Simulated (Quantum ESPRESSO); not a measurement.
# Band structure of GaN

A single layer of GaN with a hexagonal cell, flat, a = 3.214 Å in the plane. The bands below were computed with PBE in Quantum ESPRESSO (a plane-wave cutoff of 1415 eV). Dots are the computed points. Zero is the top of the valence band.

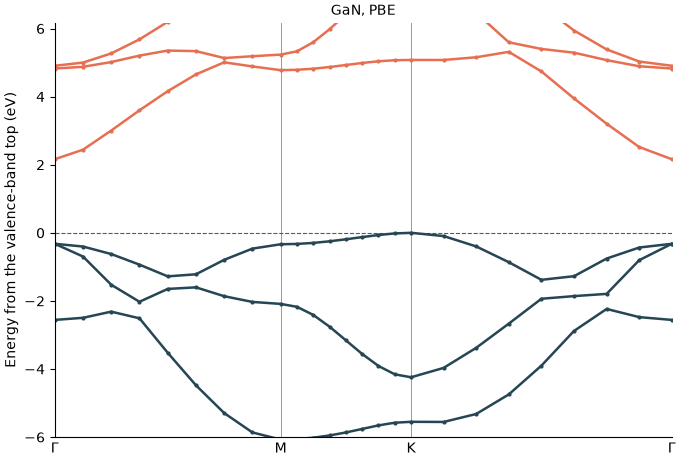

Along this path the valence-band top lies at K and the conduction-band bottom at Γ. That makes an indirect gap of 2.16 eV. Vertical transitions start at 2.48 eV, at Γ. PBE as a rule gives too small a gap, so the measured one is probably larger.

| point | highest filled (eV) | lowest empty (eV) | difference (eV) |
| --- | --- | --- | --- |
| Γ | −0.32 | 2.16 | 2.48 |
| M | −0.34 | 4.78 | 5.11 |
| K | 0.00 | 5.08 | 5.08 |

Measured cost of this study's runs, whether or not they are used above (Quantum ESPRESSO's pw.x, PBE, GaN, 2 atoms, cutoff 104 Ry), all on 8 MPI ranks of Intel Xeon 6975P-C (Granite Rapids), shared host:

| run | k-mesh | wall time |
| --- | --- | --- |
| SCF | 12×12×1 | 22 s |
| bands at fixed density | – | 6.7 s |

Each time is that of one step. Some steps read the files of earlier runs, which need not all be listed here.

[This study's Quantum ESPRESSO runs used version 7.5.]
